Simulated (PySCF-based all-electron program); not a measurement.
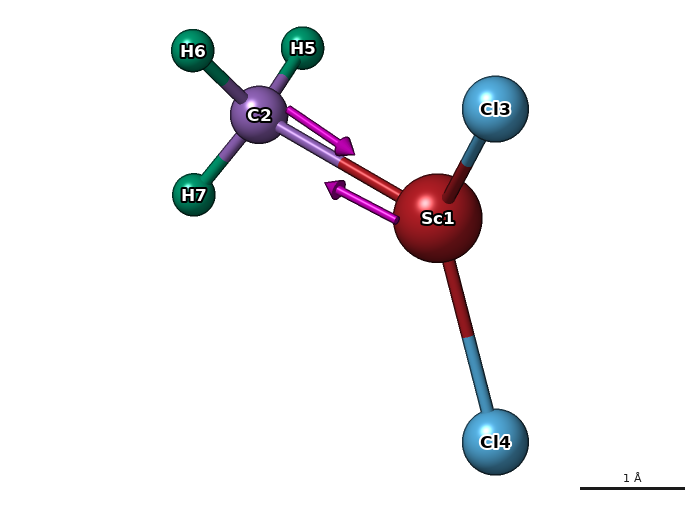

Arrows show the forces on the atoms, 0.7 Å of arrow for 1 eV/Å; forces under a tenth of the largest aren't drawn. The species is neutral and a spin singlet. Level of theory: PBE, all-electron, scalar-relativistic (Koelling-Harmon), large uncontracted Gaussian sets (PySCF-based all-electron program).

> Which bond do the forces act along most?

Sc1–C2, now 2.343 Å: the forces pull its atoms together, so a first step downhill shortens it.

List the force components in the frame of the picture (x right, y up, z towards the viewer), in eV/Å.

```tsv
atom	Fx	Fy	Fz
Sc1	−1.00	0.52	−0.66
C2	0.92	−0.62	0.78
Cl3	−0.01	−0.06	−0.10
Cl4	−0.01	0.11	0.03
H5	0.02	0.03	−0.04
H6	0.04	0.03	0.02
H7	0.04	−0.02	−0.03
```
